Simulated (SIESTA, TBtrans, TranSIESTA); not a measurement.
# 1 layer of Ag in Nb(110), on the host's in-plane sites: electron transport, first of a series, part 2 of 3

Aim: the trend of the conductance over a series that starts from 1 layer of Ag in Nb(110), on the host's in-plane sites. The current runs along the third cell vector; the first and last atoms are layers of the leads.

SIESTA 5.4.2, TranSIESTA 5.4.2 and TBtrans 5.4.2; PBE, numerical atomic orbitals (DZP), PseudoDojo norm-conserving files converted to PSML; Green functions with half-infinite leads (the session's first sound run).

So far. Step 2 (The electrode): SIESTA lists orbital radii in bohr. The longest on the lead's atoms, 7.97 bohr, is 4.22 Å, so two such orbitals overlap up to 8.43 Å; the nearest atoms of layers two apart are 11.85 Å apart. The projectors of the pseudopotentials let the Hamiltonian reach a little farther than the overlap. Step 3 (The junction at zero bias, 14 atoms, case layers 1): The open region is not held to a fixed charge; it ends 7.6e-4 electron under neutrality, which is small.

### Step 4. T(E) at 0 V, 14 atoms, case layers 1

This step: PBE, numerical atomic orbitals (DZP), PseudoDojo norm-conserving files converted to PSML; open system by non-equilibrium Green functions (TBtrans 5.4.2).

T(E) comes from the Green function of the saved Hamiltonian with both leads attached, energy by energy.

TBT.fdf

```
TS.Voltage 0 eV
%block TBT.k
  16 0 0 0.0
  0 18 0 0.0
  0 0 1 0.0
%endblock TBT.k
%block TBT.Contour.line
  from -1.02 eV to 1.02 eV
  delta 0.04 eV
  method mid-rule
%endblock TBT.Contour.line
TBT.T.Bulk true
TBT.DOS.Gf true
TBT.T.Eig 0
TBT.Elecs.Eta 0.0001 eV
%include DEV.fdf
```

Launch:

```
> OMP_NUM_THREADS=1 mpirun -n 8 tbtrans TBT.fdf > s0.tbt0.out
```

Output:

```text
[set-up: chosen lines alone; mixer, timer, moment and ruler lines and repeats of a warning are left out throughout]
                           *  WELCOME TO TBtrans  *
reinit: Reading from file TBT.fdf
reinit: System Label: DEV
tbt: Number of transport k-points = 146
tbt: Electronic temperature (reference)             =  300.0000 K
tbt: No applied bias
tbt:           >> Electrodes <<
tbt: >> Left
tbt:   Chemical shift                               =    0.000000 eV
tbt:   Electronic temperature                       =  300.000000 K
tbt:   Electrode self-energy imaginary Eta          =  0.1000E-03 eV
tbt: >> Right
tbt:   Chemical shift                               =    0.000000 eV
tbt:   Electronic temperature                       =  300.000000 K
tbt:   Electrode self-energy imaginary Eta          =  0.1000E-03 eV
ts:              >> TBtrans contour <<
 Left principal cell is perfect!
 Right principal cell is perfect!
Region (6): [A]-device
  [ 5 -- 10 ]
  [ 1 -- 4 ]
  [ 5 -- 8 ]
  [ 11 -- 14 ]
  [ 8 -- 10 ]
Region (2): [TRI] device region
tbt: [memory] sum of electrode and sparse: 8.501 MB
tbt: Estimated file size of DEV.TBT.nc: 7.651 MB
[...]
Currents (ensure entire Fermi function window):
Left -> Right, V [V] / I [A]:  0.00000     V /  0.00000     A
Left -> Right, V [V] / P [W]:  0.00000     V /  0.00000     W
```

Wall time 59 s (8 MPI ranks of Arm Neoverse V2, shared host); peak memory 0.37 GiB.

Numbers from this step:

```yaml
transmission_at_the_fermi_level: 0.5685
open_channels_of_the_lead: 1.890
conductance: 0.5685 G₀
conductance_per_area: 5.65e14 S/m²
```

One spin. Transmission against energy, zero at the Fermi level:

```tsv
energy (eV)	transmission
-1.000	0.426
-0.800	0.367
-0.600	0.382
-0.400	0.452
-0.240	0.592
-0.200	0.581
0.000	0.568
0.200	0.504
0.400	0.440
0.600	0.382
0.800	0.360
1.000	0.354
```

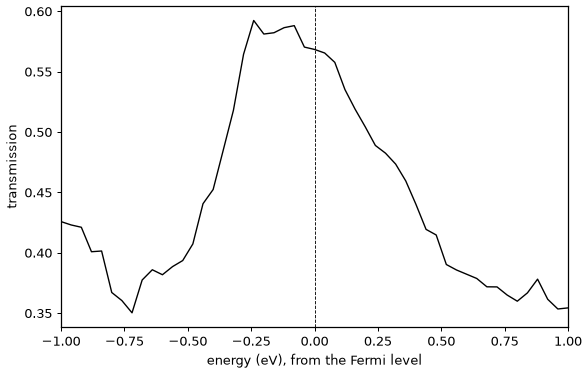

Transmission against energy.

At the mean Fermi level; k in fractions of b1, b2. Transmission by k, the first 40 of 146 rows:

```tsv
k1	k2	weight	t
-0.4375	2.00e-17	0.006944	0.8841
-0.375	-3.50e-17	0.006944	0.9852
-0.3125	2.59e-19	0.006944	0.4225
-0.25	2.07e-19	0.006944	7.46e-10
-0.1875	-1.75e-17	0.006944	0.3499
-0.125	1.04e-19	0.006944	0.6919
-0.0625	5.19e-20	0.006944	0.4767
0	0	0.003472	0.2174
0.5	-4.15e-19	0.003472	0.5693
-0.4375	0.05556	0.006944	0.7622
-0.375	0.05556	0.006944	1.002
-0.3125	0.05556	0.006944	0.6785
-0.25	0.05556	0.006944	0.03106
-0.1875	0.05556	0.006944	7.49e-10
-0.125	0.05556	0.006944	0.6971
-0.0625	0.05556	0.006944	0.6241
0	0.05556	0.006944	0.2949
0.0625	0.05556	0.006944	0.4698
0.125	0.05556	0.006944	0.688
0.1875	0.05556	0.006944	0.6554
0.25	0.05556	0.006944	0.1716
0.3125	0.05556	0.006944	3.64e-10
0.375	0.05556	0.006944	0.7767
0.4375	0.05556	0.006944	0.977
0.5	0.05556	0.006944	0.6366
-0.4375	0.1111	0.006944	0.7135
-0.375	0.1111	0.006944	0.997
-0.3125	0.1111	0.006944	0.7047
-0.25	0.1111	0.006944	0.001478
-0.1875	0.1111	0.006944	2.28e-9
-0.125	0.1111	0.006944	0.1748
-0.0625	0.1111	0.006944	0.3555
0	0.1111	0.006944	0.7763
0.0625	0.1111	0.006944	0.6062
0.125	0.1111	0.006944	0.6907
0.1875	0.1111	0.006944	0.6963
0.25	0.1111	0.006944	0.5718
0.3125	0.1111	0.006944	0.1244
0.375	0.1111	0.006944	0.06975
0.4375	0.1111	0.006944	0.9772
```

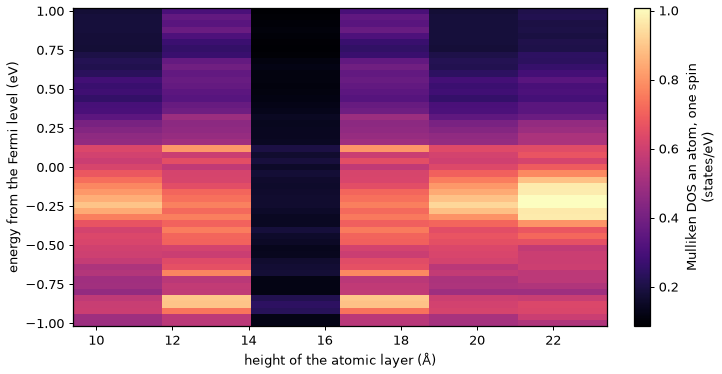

Mulliken DOS an atom, one spin over height of the atomic layer and energy from the Fermi level.

One spin. Table of open channels of the lead by energy, zero at the Fermi level:

```tsv
energy (eV)	open channels of the lead
-1.000	1.35
-0.920	1.34
-0.800	1.31
-0.720	1.27
-0.600	1.31
-0.520	1.34
-0.400	1.56
-0.320	1.90
-0.200	2.26
-0.120	2.20
0.000	1.89
0.120	1.61
0.200	1.52
0.320	1.30
0.400	1.18
0.480	1.08
0.600	1.01
0.720	0.909
0.800	0.868
0.880	0.868
1.000	0.888
```

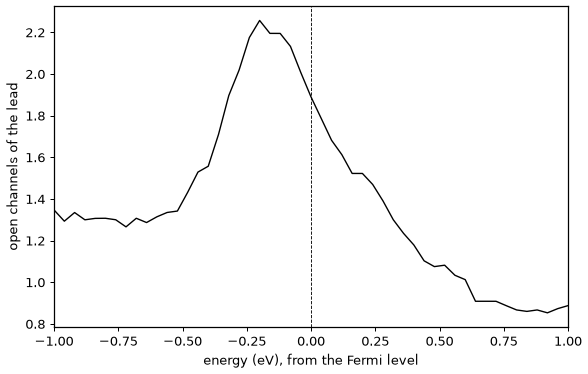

Open channels of the lead against energy.

One spin; device region. Table of density of states, device by energy, zero at the Fermi level; read off at these points:

```tsv
energy (eV)	density of states, device (states/eV)
-1.000	2.77
-0.880	3.86
-0.840	3.76
-0.680	3.40
-0.520	3.17
-0.400	3.63
-0.240	4.60
-0.080	3.78
0.000	3.24
0.080	3.24
0.120	3.73
0.240	2.43
0.400	1.80
0.520	1.66
0.680	1.51
0.840	1.28
0.880	1.43
1.000	1.25
```

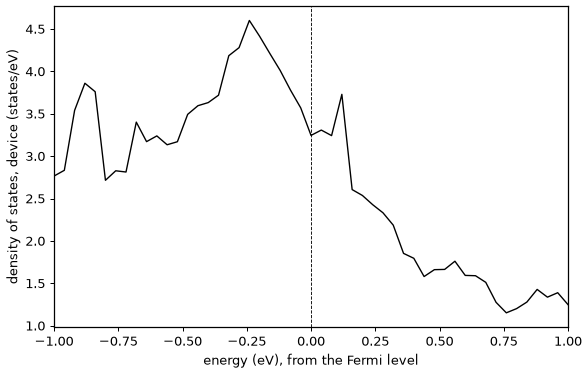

Density of states, device against energy.

The conductance is 0.568 G0. By hand: With G0 = 2e²/h = 77.48 µS, G = 0.568 × 77.48 µS = 44.0 µS, a resistance of 22.7 kΩ a cell. Per area that is a resistance of 0.00177 Ω µm², or 1.24 fΩ m² once the contact resistance of the lead's 1.896 channels (thermal mean) is taken off.

### Step 5. The junction at zero bias, 14 atoms, case layers 2

This step: PBE, numerical atomic orbitals (DZP), PseudoDojo norm-conserving files converted to PSML; open system by non-equilibrium Green functions (TranSIESTA 5.4.2).

System of this step: 2 layers of Ag in Nb(110), on the host's in-plane sites. The cell holds 14 atoms: 12 Nb and 2 Ag. Its edges and angles: a = 3.320 Å, b = 2.875 Å, c = 32.756 Å, α = 90.0°, β = 90.0°, γ = 54.7°. Regions: left electrode layer, 4 atoms (4 Nb); scattering region, 6 atoms (4 Nb and 2 Ag); right electrode layer, 4 atoms (4 Nb). The structure's axis is c.

Changed here: layers 2.

DEV.fdf

```
SystemLabel DEV
NumberOfAtoms 14
NumberOfSpecies 2
%block ChemicalSpeciesLabel
  1 41 Nb
  2 47 Ag
%endblock ChemicalSpeciesLabel
LatticeConstant 1.0 Ang
%block LatticeVectors
  3.320000 0.000000 0.000000
  1.660000 2.347595 0.000000
  0.000000 0.000000 32.756280
%endblock LatticeVectors
AtomicCoordinatesFormat Ang
%block AtomicCoordinatesAndAtomicSpecies
  0.000000 0.000000 1.173797 1
  1.660000 0.000000 3.521392 1
  0.000000 0.000000 5.868986 1
  1.660000 0.000000 8.216581 1
  0.000000 0.000000 10.564175 1
  1.660000 0.000000 12.911770 1
  0.000000 0.000000 15.231853 2
  1.660000 0.000000 17.524426 2
  0.000000 0.000000 19.844510 1
  1.660000 0.000000 22.192104 1
  0.000000 0.000000 24.539699 1
  1.660000 0.000000 26.887293 1
  0.000000 0.000000 29.234888 1
  1.660000 0.000000 31.582482 1
%endblock AtomicCoordinatesAndAtomicSpecies
XC.Functional GGA
XC.Authors PBE
PAO.BasisSize DZP
PAO.EnergyShift 0.01 Ry
PAO.SplitNorm 0.15
Mesh.Cutoff 300 Ry
ElectronicTemperature 300 K
Spin non-polarized
MaxSCFIterations 200
SCF.MustConverge true
SCF.DM.Tolerance 0.002
SCF.H.Tolerance 0.03 eV
TS.SCF.DM.Tolerance 0.0001
TS.SCF.H.Tolerance 2.205e-04 Ry
SCF.Mixer.Method Pulay
SCF.Mixer.Weight 0.05
SCF.Mixer.History 10
WriteMullikenPop 1
%block kgrid.MonkhorstPack
  8 0 0 0.0
  0 10 0 0.0
  0 0 2 0.0
%endblock kgrid.MonkhorstPack
%block TS.Elecs
  Left
  Right
%endblock TS.Elecs
%block TS.Elec.Left
  HS ELEC.TSHS
  DM-init bulk
  chemical-potential Left
  semi-inf-direction -A3
  electrode-position 1
  bulk true
  Eta 0.0001 eV
  Out-of-core true
  tbt.Out-of-core false
%endblock TS.Elec.Left
%block TS.Elec.Right
  HS ELEC.TSHS
  DM-init bulk
  chemical-potential Right
  semi-inf-direction +A3
  electrode-position end -1
  bulk true
  Eta 0.0001 eV
  Out-of-core true
  tbt.Out-of-core false
%endblock TS.Elec.Right
%block TS.ChemPots
  Left
  Right
%endblock TS.ChemPots
%block TS.ChemPot.Left
  mu V/2
  contour.eq
    begin
      C-Left
      T-Left
    end
%endblock TS.ChemPot.Left
%block TS.Contour.C-Left
  part circle
  from -110.0 eV + V/2 to -10 kT + V/2
  points 40
  method g-legendre
%endblock TS.Contour.C-Left
%block TS.Contour.T-Left
  part tail
  from prev to inf
  points 10
  method g-fermi
%endblock TS.Contour.T-Left
%block TS.ChemPot.Right
  mu -V/2
  contour.eq
    begin
      C-Right
      T-Right
    end
%endblock TS.ChemPot.Right
%block TS.Contour.C-Right
  part circle
  from -110.0 eV - V/2 to -10 kT - V/2
  points 40
  method g-legendre
%endblock TS.Contour.C-Right
%block TS.Contour.T-Right
  part tail
  from prev to inf
  points 10
  method g-fermi
%endblock TS.Contour.T-Right
TS.Elecs.Neglect.Principal true
TS.Contours.Eq.Pole 2.5 eV
%block TS.Contours.nEq
  neq
%endblock TS.Contours.nEq
%block TS.Contour.nEq.neq
  part line
  from -|V|/2 - 5 kT to |V|/2 + 5 kT
  delta 0.02 eV
  method mid-rule
%endblock TS.Contour.nEq.neq
Diag.ParallelOverK true
SaveElectrostaticPotential true
DM.UseSaveDM true
SolutionMethod transiesta
TS.Voltage 0 eV
TS.SCF.dQ.Converge false
TS.Contours.nEq.Eta 0.005 eV
```

Launch:

```
> OMP_NUM_THREADS=1 mpirun -n 8 siesta DEV.fdf > s1.scf0.out
```

Output:

```text
[...]
initatomlists: Number of atoms, orbitals, and projectors:     14   266   252
siesta: k-grid: Number of k-points = 93
ts: Voltage                                         =    0.0000 Volts
Attempting to read DM, EDM from TSDE file... Failed...
Attempting to read DM from file... Failed...
InitMesh: MESH = 30 x 30 x 360 = 324000
[...]
iscf     Eharris(eV)        E_KS(eV)     FreeEng(eV)     dDmax    Ef(eV) dHmax(eV)
[...]
ts-scf:   34   -34359.676897   -34359.673682   -34359.673682  0.000047 -5.265664  0.003792
[...]
ts-scf:   36   -34359.671253   -34359.673611   -34359.673611  0.000050 -5.265664  0.004160
ts-q:    89.018    51.019     0.981    51.019     0.981 -0.181E-03
ts-scf:   37   -34359.671938   -34359.672795   -34359.672795  0.000019 -5.265664  0.002257
[...]
SCF Convergence by DM+H criterion
max |DM_out - DM_in|         :     0.0000186186
max |H_out - H_in|      (eV) :     0.0022568318
     Q(TS) - Q(dev)          :    -0.0001808536
SCF cycle converged after 37 iterations
Total charge                  [Q]  :    193.99982
Excess charge                [dQ]  : -1.80854E-04
siesta:         Total =  -28763.559045
siesta:         Fermi =      -5.265664
Job completed
```

It took 2.9 min on 8 MPI ranks; peak memory 1.8 GiB.

The open region is not held to a fixed charge; it ends 1.8e-4 electron under neutrality, which is small.

### Step 6. Transmission at zero bias, 14 atoms, case layers 2

This step: PBE, numerical atomic orbitals (DZP), PseudoDojo norm-conserving files converted to PSML; open system by non-equilibrium Green functions (TBtrans 5.4.2).

TBT.fdf is that of step 4.

Launch:

```
> OMP_NUM_THREADS=1 mpirun -n 8 tbtrans TBT.fdf > s1.tbt0.out
```

Output:

```text
[set-up: chosen lines alone; mixer, timer, moment and ruler lines and repeats of a warning are left out throughout]
                           *  WELCOME TO TBtrans  *
reinit: Reading from file TBT.fdf
reinit: System Label: DEV
tbt: Number of transport k-points = 146
tbt: Electronic temperature (reference)             =  300.0000 K
tbt: No applied bias
tbt:           >> Electrodes <<
tbt: >> Left
tbt:   Chemical shift                               =    0.000000 eV
tbt:   Electronic temperature                       =  300.000000 K
[...]
tbt:   Chemical shift                               =    0.000000 eV
tbt:   Electronic temperature                       =  300.000000 K
tbt:   Electrode self-energy imaginary Eta          =  0.1000E-03 eV
ts:              >> TBtrans contour <<
 Left principal cell is perfect!
 Right principal cell is perfect!
Region (6): [A]-device
  [ 5 -- 10 ]
  [ 1 -- 4 ]
  [ 5 -- 7 ]
  [ 11 -- 14 ]
  [ 8 -- 10 ]
Region (3): [TRI] device region
tbt: [memory] sum of electrode and sparse: 8.246 MB
tbt: Estimated file size of DEV.TBT.nc: 7.651 MB
[...]
Currents (ensure entire Fermi function window):
Left -> Right, V [V] / I [A]:  0.00000     V /  0.00000     A
Left -> Right, V [V] / P [W]:  0.00000     V /  0.00000     W
```

Run time: 58 s. Hardware: 8 MPI ranks; peak memory 0.42 GiB.

One spin. Table of transmission by energy, zero at the Fermi level:

```tsv
energy (eV)	transmission
-1.000	0.248
-0.800	0.261
-0.600	0.296
-0.400	0.426
-0.200	0.631
-0.160	0.633
0.000	0.548
0.200	0.452
0.400	0.378
0.600	0.311
0.800	0.270
1.000	0.259
```

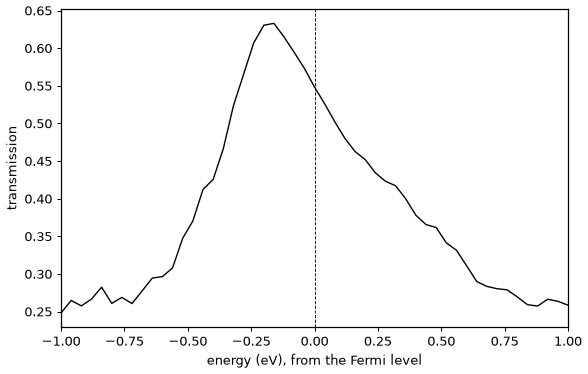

Transmission against energy.

The conductance is 0.549 G0, 3.5 % under that of the case layers 1. Per area that is a resistance of 0.00183 Ω µm², or 1.30 fΩ m² once the contact resistance of the lead's 1.896 channels (thermal mean) is taken off.

### Step 7. The junction at zero bias, 16 atoms, case layers 3

This step: PBE, numerical atomic orbitals (DZP), PseudoDojo norm-conserving files converted to PSML; open system by non-equilibrium Green functions (TranSIESTA 5.4.2).

System of this step: 3 layers of Ag in Nb(110), on the host's in-plane sites. The cell holds 16 atoms: 13 Nb and 3 Ag. Its edges and angles: a = 3.320 Å, b = 2.875 Å, c = 37.396 Å, α = 90.0°, β = 90.0°, γ = 54.7°. Regions: left electrode layer, 4 atoms (4 Nb); scattering region, 8 atoms (5 Nb and 3 Ag); right electrode layer, 4 atoms (4 Nb). The structure's axis is c.

Changed here: layers 3.

DEV.fdf: that of step 5 with these lines changed.

```diff
@@ -1,3 +1,3 @@
 SystemLabel DEV
-NumberOfAtoms 14
+NumberOfAtoms 16
 NumberOfSpecies 2
@@ -11,3 +11,3 @@
   1.660000 2.347595 0.000000
-  0.000000 0.000000 32.756280
+  0.000000 0.000000 37.396447
 %endblock LatticeVectors
@@ -23,8 +23,10 @@
   1.660000 0.000000 17.524426 2
-  0.000000 0.000000 19.844510 1
-  1.660000 0.000000 22.192104 1
-  0.000000 0.000000 24.539699 1
-  1.660000 0.000000 26.887293 1
-  0.000000 0.000000 29.234888 1
-  1.660000 0.000000 31.582482 1
+  0.000000 0.000000 19.816999 2
+  1.660000 0.000000 22.137083 1
+  0.000000 0.000000 24.484677 1
+  1.660000 0.000000 26.832272 1
+  0.000000 0.000000 29.179866 1
+  1.660000 0.000000 31.527461 1
+  0.000000 0.000000 33.875055 1
+  1.660000 0.000000 36.222650 1
 %endblock AtomicCoordinatesAndAtomicSpecies
```

Launch:

```
> OMP_NUM_THREADS=1 mpirun -n 8 siesta DEV.fdf > s2.scf0.out
```

Output:

```text
[...]
initatomlists: Number of atoms, orbitals, and projectors:     16   304   288
siesta: k-grid: Number of k-points = 93
ts: Voltage                                         =    0.0000 Volts
Attempting to read DM, EDM from TSDE file... Failed...
Attempting to read DM from file... Failed...
InitMesh: MESH = 30 x 30 x 400 = 360000
[...]
iscf     Eharris(eV)        E_KS(eV)     FreeEng(eV)     dDmax    Ef(eV) dHmax(eV)
[...]
ts-scf:   25   -40270.988313   -40270.994150   -40270.994150  0.000148 -5.264214  0.010355
[...]
ts-scf:   27   -40270.991128   -40270.993046   -40270.993046  0.000069 -5.264214  0.004421
ts-q:   121.022    51.019     0.980    51.019     0.979 -0.212E-03
ts-scf:   28   -40270.993494   -40270.993253   -40270.993253  0.000076 -5.264214  0.002443
[...]
SCF Convergence by DM+H criterion
max |DM_out - DM_in|         :     0.0000763949
max |H_out - H_in|      (eV) :     0.0024431692
     Q(TS) - Q(dev)          :    -0.0002115722
SCF cycle converged after 28 iterations
Total charge                  [Q]  :    225.99979
Excess charge                [dQ]  : -2.11572E-04
siesta:         Total =  -34674.879502
siesta:         Fermi =      -5.264214
Job completed
```

It took 3.2 min on 8 MPI ranks; peak memory 1.9 GiB.

The open region is not held to a fixed charge; it ends 2.1e-4 electron under neutrality, which is small.

### Step 8. Transmission at zero bias, 16 atoms, case layers 3

This step: PBE, numerical atomic orbitals (DZP), PseudoDojo norm-conserving files converted to PSML; open system by non-equilibrium Green functions (TBtrans 5.4.2).

TBT.fdf is that of step 6.

Launch:

```
> OMP_NUM_THREADS=1 mpirun -n 8 tbtrans TBT.fdf > s2.tbt0.out
```

Output:

```text
[set-up: chosen lines alone; mixer, timer, moment and ruler lines and repeats of a warning are left out throughout]
                           *  WELCOME TO TBtrans  *
reinit: Reading from file TBT.fdf
reinit: System Label: DEV
tbt: Number of transport k-points = 146
tbt: Electronic temperature (reference)             =  300.0000 K
tbt: No applied bias
tbt:           >> Electrodes <<
tbt: >> Left
tbt:   Chemical shift                               =    0.000000 eV
tbt:   Electronic temperature                       =  300.000000 K
[...]
tbt:   Electronic temperature                       =  300.000000 K
tbt:   Electrode self-energy imaginary Eta          =  0.1000E-03 eV
ts:              >> TBtrans contour <<
 Left principal cell is perfect!
 Right principal cell is perfect!
Region (8): [A]-device
  [ 5 -- 12 ]
  [ 1 -- 4 ]
  [ 5 -- 7 ]
  [ 13 -- 16 ]
  [ 10 -- 12 ]
Region (4): [TRI] device region
tbt: [memory] sum of electrode and sparse: 8.909 MB
tbt: Estimated file size of DEV.TBT.nc: 8.730 MB
[...]
Currents (ensure entire Fermi function window):
Left -> Right, V [V] / I [A]:  0.00000     V /  0.00000     A
Left -> Right, V [V] / P [W]:  0.00000     V /  0.00000     W
```

Elapsed: 60 s, on 8 MPI ranks; peak memory 0.37 GiB.

One spin. Transmission against energy, zero at the Fermi level:

```tsv
energy (eV)	transmission
-1.000	0.223
-0.800	0.193
-0.600	0.200
-0.400	0.270
-0.200	0.421
-0.120	0.465
0.000	0.457
0.200	0.408
0.400	0.340
0.600	0.287
0.800	0.238
1.000	0.235
```

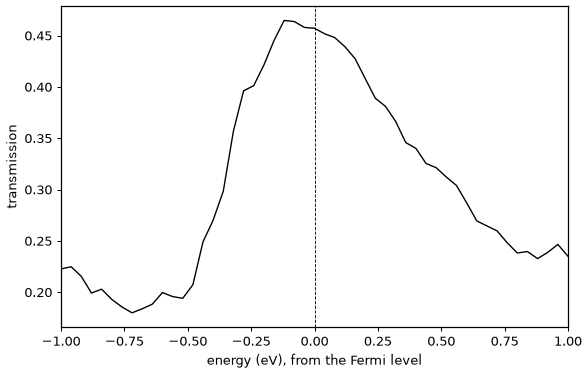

Transmission against energy.

The conductance is 0.455 G0, 20 % under that of the case layers 1. By hand: Mott's formula S = −(π²k²T/3e) d ln T/dE has the factor 7.33 µV/K × eV at 300 K; T(−0.05 eV) = 0.4594 and T(+0.05 eV) = 0.4509 give a slope of -0.189 per eV and S ≈ 1.38 µV/K, against 1.41 from the full integral. Per area that is a resistance of 0.00221 Ω µm², or 1.68 fΩ m² once the contact resistance of the lead's 1.896 channels (thermal mean) is taken off.

### Step 9. The junction at zero bias, 16 atoms, case layers 4

This step: PBE, numerical atomic orbitals (DZP), PseudoDojo norm-conserving files converted to PSML; open system by non-equilibrium Green functions (TranSIESTA 5.4.2).

System of this step: 4 layers of Ag in Nb(110), on the host's in-plane sites. The cell holds 16 atoms: 12 Nb and 4 Ag. Cell: a = 3.320 Å, b = 2.875 Å, c = 37.341 Å, α = 90.0°, β = 90.0°, γ = 54.7°. Regions: left electrode layer, 4 atoms (4 Nb); scattering region, 8 atoms (4 Nb and 4 Ag); right electrode layer, 4 atoms (4 Nb). The structure's axis is c.

Changed here: layers 4.

DEV.fdf: that of step 7 with these lines changed.

```diff
@@ -11,3 +11,3 @@
   1.660000 2.347595 0.000000
-  0.000000 0.000000 37.396447
+  0.000000 0.000000 37.341425
 %endblock LatticeVectors
@@ -24,9 +24,9 @@
   0.000000 0.000000 19.816999 2
-  1.660000 0.000000 22.137083 1
-  0.000000 0.000000 24.484677 1
-  1.660000 0.000000 26.832272 1
-  0.000000 0.000000 29.179866 1
-  1.660000 0.000000 31.527461 1
-  0.000000 0.000000 33.875055 1
-  1.660000 0.000000 36.222650 1
+  1.660000 0.000000 22.109572 2
+  0.000000 0.000000 24.429655 1
+  1.660000 0.000000 26.777250 1
+  0.000000 0.000000 29.124844 1
+  1.660000 0.000000 31.472439 1
+  0.000000 0.000000 33.820033 1
+  1.660000 0.000000 36.167628 1
 %endblock AtomicCoordinatesAndAtomicSpecies
```

Launch:

```
> OMP_NUM_THREADS=1 mpirun -n 8 siesta DEV.fdf > s3.scf0.out
```

Output:

```text
[...]
initatomlists: Number of atoms, orbitals, and projectors:     16   304   288
siesta: k-grid: Number of k-points = 93
ts: Voltage                                         =    0.0000 Volts
Attempting to read DM, EDM from TSDE file... Failed...
Attempting to read DM from file... Failed...
InitMesh: MESH = 30 x 30 x 400 = 360000
[...]
iscf     Eharris(eV)        E_KS(eV)     FreeEng(eV)     dDmax    Ef(eV) dHmax(eV)
[...]
ts-scf:   21   -42793.942080   -42793.949378   -42793.949378  0.000074 -5.257813  0.003121
[...]
ts-scf:   23   -42793.941590   -42793.944917   -42793.944917  0.000042 -5.257813  0.005679
ts-q:   127.019    51.019     0.981    51.019     0.981  0.163E-03
ts-scf:   24   -42793.950990   -42793.947851   -42793.947851  0.000035 -5.257813  0.001892
[...]
SCF Convergence by DM+H criterion
max |DM_out - DM_in|         :     0.0000353574
max |H_out - H_in|      (eV) :     0.0018920685
     Q(TS) - Q(dev)          :     0.0001626174
SCF cycle converged after 24 iterations
Total charge                  [Q]  :    232.00016
Excess charge                [dQ]  :  1.62617E-04
siesta:         Total =  -37197.834100
siesta:         Fermi =      -5.257813
Job completed
```

The job ended after 3.2 min (8 MPI ranks; peak memory 1.9 GiB).

The open region is not held to a fixed charge; it ends 1.6e-4 electron over neutrality, which is small.

[end of part 2 of 3]

[Logs are printed without paths, hosts, clocks, repeated set-up lines and the standing remarks that a program may print on its own settings, such as how far it seeks lower states.]

[Hosts, paths, dates, database ids (printed as entryN), source tags and the programs' standing remarks are cut or masked in the printed files.]

[The hand estimate by Mott's formula is printed only where it lies within 25 % of the full integral.]
